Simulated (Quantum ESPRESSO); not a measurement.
# Rh(111) under a row of overlayers, part 8 of 9

Wanted: work-function changes of Rh(111) along a row of adsorbates.

Quantum ESPRESSO 7.5; plane-wave DFT, PBE, GBRV ultrasoft pseudopotentials.

So far. Step 10 (SCF with pw.x, N overlayer): Inside the slab this potential holds the local part of the pseudopotentials, which can be repulsive at the nuclei; only its value in the vacuum has a meaning of its own. Step 11 (Projections on atomic orbitals, N overlayer): The atomic orbitals miss 0.1 % of the occupied states; for empty states the projections can miss much more.

### 12. Relaxation with pw.x, O overlayer

System of this step: Rh(111), 5 layers, one monolayer of O on fcc sites. The cell holds 6 atoms: 5 Rh and 1 O. Its edges and angles: a = 2.687 Å, b = 2.687 Å, c = 27.776 Å, α = 90.0°, β = 90.0°, γ = 60.0°. It derives from Rh. Vacuum lies along c.

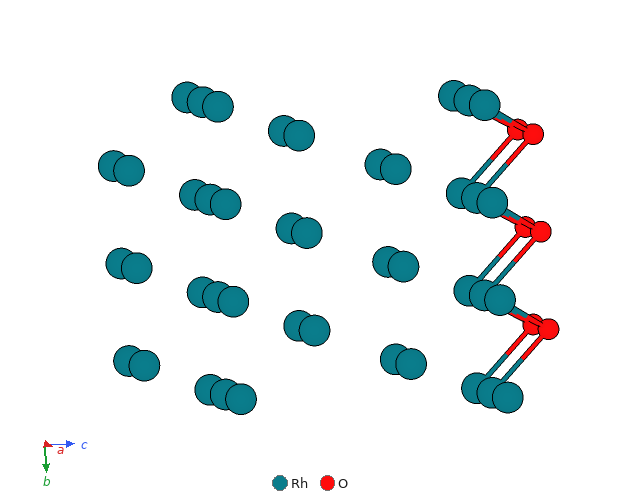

The cell of this step (rhodium blue, oxygen red). Bonds to atoms that aren't drawn are left out. 2×3×1 cells are drawn. Some periodic images of atoms are drawn too.

O.relax.in

```
&control
  prefix = 'O.relax'
  outdir = './out'
  pseudo_dir = './pseudo'
  nstep = 40
  forc_conv_thr = 0.001
  calculation = 'relax'
/
&system
  ibrav = 0
  nat = 6
  ntyp = 2
  ecutwfc = 40
  ecutrho = 200
  occupations = 'smearing'
  smearing = 'mv'
  degauss = 0.02
/
&electrons
  conv_thr = 1e-07
  mixing_beta = 0.4
  electron_maxstep = 120
  mixing_mode = 'local-TF'
/
&ions
/
ATOMIC_SPECIES
  Rh  102.9055  rh_pbe_v1.4.uspp.F.UPF
  O   15.9990  o_pbe_v1.2.uspp.F.UPF
CELL_PARAMETERS angstrom
  2.68700576850888 0.00000000000000 0.00000000000000
  1.34350288425444 2.32701525564402 0.00000000000000
  0.00000000000000 0.00000000000000 27.77572409168231
ATOMIC_POSITIONS crystal
  Rh  0.666666666700 0.666666666700 0.298822092724 0 0 0
  Rh  0.000000000000 0.000000000000 0.377809449298 0 0 0
  Rh  0.333333333300 0.333333333300 0.456796805871 0 0 0
  Rh  0.666666666700 0.666666666700 0.535784162445
  Rh  0.000000000000 0.000000000000 0.614771519019
  O   0.333333333333 0.333333333333 0.664654806061
K_POINTS automatic
  12 12 1 0 0 0
```

Command:

```sh
$ OMP_NUM_THREADS=1 mpirun -n 4 pw.x -nk 4 -in O.relax.in > O.relax.out
```

The log of the run:

```text
[banner, memory and clock lines left out]
Program PWSCF v.7.5 starts
[...]
Message from routine setup:
[...]
number of electrons       =        81.00
     number of Kohn-Sham states=           49
     kinetic-energy cutoff     =      40.0000  Ry
     charge density cutoff     =     200.0000  Ry
[...]
number of k points=    19  Marzari-Vanderbilt smearing, width (Ry)=  0.0200
[...]
Dense  grid:    56109 G-vectors     FFT dimensions: (  24,  24, 240)
[...]
negative rho (up, down):  3.022E-01 0.000E+00
     Starting wfcs are   64 randomized atomic wfcs
[...]
negative rho (up, down):  3.323E-01 0.000E+00
[...]
estimated scf accuracy    <     507.74024113 Ry
[...]
negative rho (up, down):  3.309E-01 0.000E+00
[...]
estimated scf accuracy    <      98.80792486 Ry
[...]
negative rho (up, down):  3.304E-01 0.000E+00
[...]
estimated scf accuracy    <       7.27710808 Ry
[...]
negative rho (up, down):  3.296E-01 0.000E+00
[...]
estimated scf accuracy    <       1.78372052 Ry
[...]
negative rho (up, down):  3.283E-01 0.000E+00
[...]
estimated scf accuracy    <       1.19117351 Ry
[...]
negative rho (up, down):  3.244E-01 0.000E+00
[...]
estimated scf accuracy    <       1.05253469 Ry
[...]
negative rho (up, down):  3.239E-01 0.000E+00
[...]
estimated scf accuracy    <       1.60096433 Ry
[...]
negative rho (up, down):  3.196E-01 0.000E+00
[...]
estimated scf accuracy    <       0.49932349 Ry
[...]
negative rho (up, down):  3.159E-01 0.000E+00
[...]
estimated scf accuracy    <       0.78932240 Ry
[...]
negative rho (up, down):  3.143E-01 0.000E+00
[...]
estimated scf accuracy    <       0.27189862 Ry
[...]
negative rho (up, down):  3.126E-01 0.000E+00
[...]
estimated scf accuracy    <       0.51590173 Ry
[...]
negative rho (up, down):  3.121E-01 0.000E+00
[...]
estimated scf accuracy    <       0.11497342 Ry
[...]
negative rho (up, down):  3.112E-01 0.000E+00
[...]
estimated scf accuracy    <       0.01990819 Ry
[...]
negative rho (up, down):  3.105E-01 0.000E+00
[...]
estimated scf accuracy    <       0.09620653 Ry
[...]
negative rho (up, down):  3.161E-01 0.000E+00
[...]
estimated scf accuracy    <       0.00404627 Ry
[...]
negative rho (up, down):  3.186E-01 0.000E+00
[...]
estimated scf accuracy    <       0.00369434 Ry
[...]
negative rho (up, down):  3.159E-01 0.000E+00
[...]
estimated scf accuracy    <       0.00279935 Ry
[...]
negative rho (up, down):  3.167E-01 0.000E+00
[...]
estimated scf accuracy    <       0.00138776 Ry
[...]
negative rho (up, down):  3.165E-01 0.000E+00
[...]
estimated scf accuracy    <       0.00189089 Ry
[...]
negative rho (up, down):  3.158E-01 0.000E+00
[...]
estimated scf accuracy    <       0.00060029 Ry
[...]
negative rho (up, down):  3.124E-01 0.000E+00
[...]
estimated scf accuracy    <       0.00020304 Ry
[...]
negative rho (up, down):  3.127E-01 0.000E+00
[...]
estimated scf accuracy    <       0.00012438 Ry
[...]
negative rho (up, down):  3.112E-01 0.000E+00
[...]
estimated scf accuracy    <       0.00006214 Ry
[...]
negative rho (up, down):  3.109E-01 0.000E+00
[...]
estimated scf accuracy    <       0.00001124 Ry
[...]
negative rho (up, down):  3.105E-01 0.000E+00
[...]
estimated scf accuracy    <       0.00000909 Ry
[...]
negative rho (up, down):  3.105E-01 0.000E+00
[...]
estimated scf accuracy    <       0.00000152 Ry
[...]
negative rho (up, down):  3.104E-01 0.000E+00
[...]
estimated scf accuracy    <       0.00000051 Ry
[...]
negative rho (up, down):  3.104E-01 0.000E+00
[...]
the Fermi energy is     5.3176 ev
!    total energy              =    -888.10124277 Ry
     estimated scf accuracy    <       0.00000009 Ry
     smearing contrib. (-TS)   =      -0.00011564 Ry
     internal energy E=F+TS    =    -888.10112713 Ry
[...]
one-electron contribution =  -10983.84400780 Ry
     hartree contribution      =    5519.43706783 Ry
     xc contribution           =    -156.81734467 Ry
     ewald contribution        =    4733.12315751 Ry
     convergence has been achieved in  28 iterations
     negative rho (up, down):  3.104E-01 0.000E+00
[...]
Total force =     0.140427     Total SCF correction =     0.000957
[...]
negative rho (up, down):  3.092E-01 0.000E+00
[...]
negative rho (up, down):  3.093E-01 0.000E+00
[...]
estimated scf accuracy    <       0.22776930 Ry
[...]
negative rho (up, down):  3.095E-01 0.000E+00
[...]
estimated scf accuracy    <       0.03973365 Ry
[...]
negative rho (up, down):  3.096E-01 0.000E+00
[...]
estimated scf accuracy    <       0.00908206 Ry
[...]
negative rho (up, down):  3.097E-01 0.000E+00
[...]
estimated scf accuracy    <       0.00188936 Ry
[...]
negative rho (up, down):  3.099E-01 0.000E+00
[...]
estimated scf accuracy    <       0.00087645 Ry
[...]
negative rho (up, down):  3.099E-01 0.000E+00
[...]
estimated scf accuracy    <       0.00007841 Ry
[...]
negative rho (up, down):  3.099E-01 0.000E+00
[...]
estimated scf accuracy    <       0.00001818 Ry
[...]
negative rho (up, down):  3.099E-01 0.000E+00
[...]
estimated scf accuracy    <       0.00000789 Ry
[...]
negative rho (up, down):  3.098E-01 0.000E+00
[...]
estimated scf accuracy    <       0.00000380 Ry
[...]
negative rho (up, down):  3.097E-01 0.000E+00
[...]
estimated scf accuracy    <       0.00000173 Ry
[...]
negative rho (up, down):  3.097E-01 0.000E+00
[...]
estimated scf accuracy    <       0.00000199 Ry
[...]
negative rho (up, down):  3.096E-01 0.000E+00
[...]
estimated scf accuracy    <       0.00000058 Ry
[...]
negative rho (up, down):  3.095E-01 0.000E+00
[...]
the Fermi energy is     5.4566 ev
!    total energy              =    -888.11699157 Ry
     estimated scf accuracy    <       0.00000010 Ry
     smearing contrib. (-TS)   =       0.00074366 Ry
     internal energy E=F+TS    =    -888.11773522 Ry
[...]
one-electron contribution =  -10954.32800626 Ry
     hartree contribution      =    5504.96252915 Ry
     xc contribution           =    -156.88164817 Ry
     ewald contribution        =    4718.12939005 Ry
     convergence has been achieved in  13 iterations
     negative rho (up, down):  3.095E-01 0.000E+00
[...]
Total force =     0.080587     Total SCF correction =     0.001467
[...]
negative rho (up, down):  3.106E-01 0.000E+00
[...]
estimated scf accuracy    <       0.00000007 Ry
[...]
negative rho (up, down):  3.106E-01 0.000E+00
[...]
the Fermi energy is     5.5838 ev
!    total energy              =    -888.12246637 Ry
     estimated scf accuracy    <       0.00000001 Ry
     smearing contrib. (-TS)   =       0.00134448 Ry
     internal energy E=F+TS    =    -888.12381085 Ry
[...]
one-electron contribution =  -10920.99184948 Ry
     hartree contribution      =    5488.59458452 Ry
     xc contribution           =    -156.96663752 Ry
     ewald contribution        =    4701.24009162 Ry
     convergence has been achieved in  15 iterations
     negative rho (up, down):  3.106E-01 0.000E+00
[...]
Total force =     0.017839     Total SCF correction =     0.000426
[...]
negative rho (up, down):  3.103E-01 0.000E+00
[...]
negative rho (up, down):  3.103E-01 0.000E+00
[...]
estimated scf accuracy    <       0.00661698 Ry
[...]
negative rho (up, down):  3.103E-01 0.000E+00
[...]
estimated scf accuracy    <       0.00113634 Ry
[...]
negative rho (up, down):  3.103E-01 0.000E+00
[...]
estimated scf accuracy    <       0.00057458 Ry
[...]
negative rho (up, down):  3.103E-01 0.000E+00
[...]
estimated scf accuracy    <       0.00006366 Ry
[...]
negative rho (up, down):  3.103E-01 0.000E+00
[...]
estimated scf accuracy    <       0.00002515 Ry
[...]
negative rho (up, down):  3.103E-01 0.000E+00
[...]
estimated scf accuracy    <       0.00000214 Ry
[...]
negative rho (up, down):  3.103E-01 0.000E+00
[...]
estimated scf accuracy    <       0.00000065 Ry
[...]
negative rho (up, down):  3.103E-01 0.000E+00
[...]
estimated scf accuracy    <       0.00000027 Ry
[...]
negative rho (up, down):  3.103E-01 0.000E+00
[...]
estimated scf accuracy    <       0.00000013 Ry
[...]
negative rho (up, down):  3.103E-01 0.000E+00
[...]
estimated scf accuracy    <       0.00000004 Ry
[...]
negative rho (up, down):  3.103E-01 0.000E+00
[...]
estimated scf accuracy    <       0.00000003 Ry
[...]
negative rho (up, down):  3.103E-01 0.000E+00
[...]
estimated scf accuracy    <       0.00000002 Ry
[...]
negative rho (up, down):  3.103E-01 0.000E+00
[...]
the Fermi energy is     5.5631 ev
!    total energy              =    -888.12266825 Ry
     estimated scf accuracy    <          1.9E-09 Ry
     smearing contrib. (-TS)   =       0.00126514 Ry
     internal energy E=F+TS    =    -888.12393339 Ry
[...]
one-electron contribution =  -10924.11265203 Ry
     hartree contribution      =    5490.10876305 Ry
     xc contribution           =    -156.95008788 Ry
     ewald contribution        =    4702.83004348 Ry
     convergence has been achieved in  13 iterations
     negative rho (up, down):  3.103E-01 0.000E+00
[...]
Total force =     0.005095     Total SCF correction =     0.000159
[...]
negative rho (up, down):  3.103E-01 0.000E+00
[...]
negative rho (up, down):  3.103E-01 0.000E+00
[...]
estimated scf accuracy    <       0.00121323 Ry
[...]
negative rho (up, down):  3.104E-01 0.000E+00
[...]
estimated scf accuracy    <       0.00006570 Ry
[...]
negative rho (up, down):  3.104E-01 0.000E+00
[...]
estimated scf accuracy    <       0.00004472 Ry
[...]
negative rho (up, down):  3.104E-01 0.000E+00
[...]
estimated scf accuracy    <       0.00002020 Ry
[...]
negative rho (up, down):  3.104E-01 0.000E+00
[...]
estimated scf accuracy    <       0.00000403 Ry
[...]
negative rho (up, down):  3.104E-01 0.000E+00
[...]
estimated scf accuracy    <       0.00000098 Ry
[...]
negative rho (up, down):  3.104E-01 0.000E+00
[...]
estimated scf accuracy    <       0.00000031 Ry
[...]
negative rho (up, down):  3.104E-01 0.000E+00
[...]
estimated scf accuracy    <       0.00000008 Ry
[...]
negative rho (up, down):  3.104E-01 0.000E+00
[...]
estimated scf accuracy    <       0.00000003 Ry
[...]
negative rho (up, down):  3.104E-01 0.000E+00
[...]
estimated scf accuracy    <       0.00000004 Ry
[...]
negative rho (up, down):  3.104E-01 0.000E+00
[...]
estimated scf accuracy    <       0.00000002 Ry
[...]
negative rho (up, down):  3.104E-01 0.000E+00
[...]
estimated scf accuracy    <       0.00000001 Ry
[...]
negative rho (up, down):  3.103E-01 0.000E+00
[...]
the Fermi energy is     5.5664 ev
!    total energy              =    -888.12269034 Ry
     estimated scf accuracy    <          1.7E-09 Ry
     smearing contrib. (-TS)   =       0.00127657 Ry
     internal energy E=F+TS    =    -888.12396691 Ry
[...]
one-electron contribution =  -10921.06260412 Ry
     hartree contribution      =    5488.58934623 Ry
     xc contribution           =    -156.95147070 Ry
     ewald contribution        =    4701.30076168 Ry
     convergence has been achieved in  13 iterations
     negative rho (up, down):  3.103E-01 0.000E+00
[...]
Total force =     0.004010     Total SCF correction =     0.000150
[...]
negative rho (up, down):  3.105E-01 0.000E+00
[...]
negative rho (up, down):  3.105E-01 0.000E+00
[...]
estimated scf accuracy    <       0.00231168 Ry
[...]
negative rho (up, down):  3.105E-01 0.000E+00
[...]
estimated scf accuracy    <       0.00012520 Ry
[...]
negative rho (up, down):  3.105E-01 0.000E+00
[...]
estimated scf accuracy    <       0.00009183 Ry
[...]
the Fermi energy is     5.5691 ev
!    total energy              =    -888.12275019 Ry
     estimated scf accuracy    <          4.9E-10 Ry
     smearing contrib. (-TS)   =       0.00129153 Ry
     internal energy E=F+TS    =    -888.12404172 Ry
[...]
one-electron contribution =  -10909.78869951 Ry
     hartree contribution      =    5482.96366485 Ry
     xc contribution           =    -156.95079731 Ry
     ewald contribution        =    4695.65179026 Ry
     convergence has been achieved in  16 iterations
     negative rho (up, down):  3.105E-01 0.000E+00
[...]
Total force =     0.004042     Total SCF correction =     0.000107
[...]
negative rho (up, down):  3.103E-01 0.000E+00
[...]
negative rho (up, down):  3.102E-01 0.000E+00
[...]
estimated scf accuracy    <       0.01438928 Ry
[...]
negative rho (up, down):  3.103E-01 0.000E+00
[...]
estimated scf accuracy    <       0.00069931 Ry
[...]
negative rho (up, down):  3.103E-01 0.000E+00
[...]
estimated scf accuracy    <       0.00065890 Ry
[...]
negative rho (up, down):  3.103E-01 0.000E+00
[...]
estimated scf accuracy    <       0.00016516 Ry
[...]
negative rho (up, down):  3.104E-01 0.000E+00
[...]
estimated scf accuracy    <       0.00002623 Ry
[...]
negative rho (up, down):  3.104E-01 0.000E+00
[...]
estimated scf accuracy    <       0.00000410 Ry
[...]
negative rho (up, down):  3.104E-01 0.000E+00
[...]
estimated scf accuracy    <       0.00000266 Ry
[...]
negative rho (up, down):  3.104E-01 0.000E+00
[...]
estimated scf accuracy    <       0.00000067 Ry
[...]
negative rho (up, down):  3.103E-01 0.000E+00
[...]
estimated scf accuracy    <       0.00000042 Ry
[...]
negative rho (up, down):  3.103E-01 0.000E+00
[...]
estimated scf accuracy    <       0.00000024 Ry
[...]
negative rho (up, down):  3.103E-01 0.000E+00
[...]
estimated scf accuracy    <       0.00000014 Ry
[...]
negative rho (up, down):  3.102E-01 0.000E+00
[...]
estimated scf accuracy    <       0.00000008 Ry
[...]
negative rho (up, down):  3.102E-01 0.000E+00
[...]
estimated scf accuracy    <       0.00000002 Ry
[...]
negative rho (up, down):  3.102E-01 0.000E+00
[...]
estimated scf accuracy    <       0.00000001 Ry
[...]
negative rho (up, down):  3.102E-01 0.000E+00
[...]
estimated scf accuracy    <          6.7E-09 Ry
[...]
negative rho (up, down):  3.102E-01 0.000E+00
[...]
```

Wall time 9.5 min (4 MPI ranks of Arm Neoverse V1, shared host); peak memory 0.72 GiB.

Relaxation path:

| step | energy less that of the first step (eV) | largest force (eV/Å) |
| --- | --- | --- |
| 1 | 0.0000 | 2.7678 |
| 2 | -0.2143 | 1.5832 |
| 3 | -0.2888 | 0.3810 |
| 4 | -0.2915 | 0.1242 |
| 5 | -0.2918 | 0.0751 |
| 6 | -0.2921 | 0.0832 |
| 7 | -0.2926 | 0.0988 |
| 8 | -0.2933 | 0.1049 |
| 9 | -0.2941 | 0.0940 |
| 10 | -0.2947 | 0.0505 |
| 11 | -0.2947 | 0.0260 |
| 12 | -0.2948 | 0.0070 |

The atoms that moved most (Å):

| atom | dx | dy | dz | length |
| --- | --- | --- | --- | --- |
| Rh5 | 0.000 | 0.000 | 0.152 | 0.152 |
| O6 | 0.000 | 0.000 | -0.050 | 0.050 |
| Rh4 | 0.000 | 0.000 | 0.023 | 0.023 |

Final coordinates:

```cif
data_structure
_symmetry_space_group_name_H-M 'P 1'
_symmetry_Int_Tables_number 1
_cell_length_a 2.6870
_cell_length_b 2.6870
_cell_length_c 27.7757
_cell_angle_alpha 90.000
_cell_angle_beta 90.000
_cell_angle_gamma 60.000
_cell_volume 173.67
loop_
_atom_site_label
_atom_site_type_symbol
_atom_site_fract_x
_atom_site_fract_y
_atom_site_fract_z
_atom_site_occupancy
Rh1 Rh 0.66667 0.66667 0.29882 1
Rh2 Rh 0.00000 0.00000 0.37781 1
Rh3 Rh 0.33333 0.33333 0.45680 1
Rh4 Rh 0.66667 0.66667 0.53661 1
Rh5 Rh 0.00000 0.00000 0.62023 1
O6 O 0.33333 0.33333 0.66286 1
```

The relaxation lowers the energy by 49 meV an atom. On the free atoms the largest force ends at 0.007 eV/Å.

This step gave:

- free energy: -12083.5277 eV
- Fermi energy: 5.568 eV

(Continued in part 9 of 9.)

[Logs are printed without paths, hosts, clocks, repeated set-up lines and the standing remarks that a program may print on its own settings, such as how far it seeks lower states.]

[Hosts, paths, dates, database ids (printed as entryN), source tags and the programs' standing remarks are cut or masked in the printed files.]

[Maps of the electrostatic potential energy from the unnamed code leave out the sawtooth potential of an applied field or a dipole correction, so their vacuum need not be flat; planar profiles and work functions include it.]
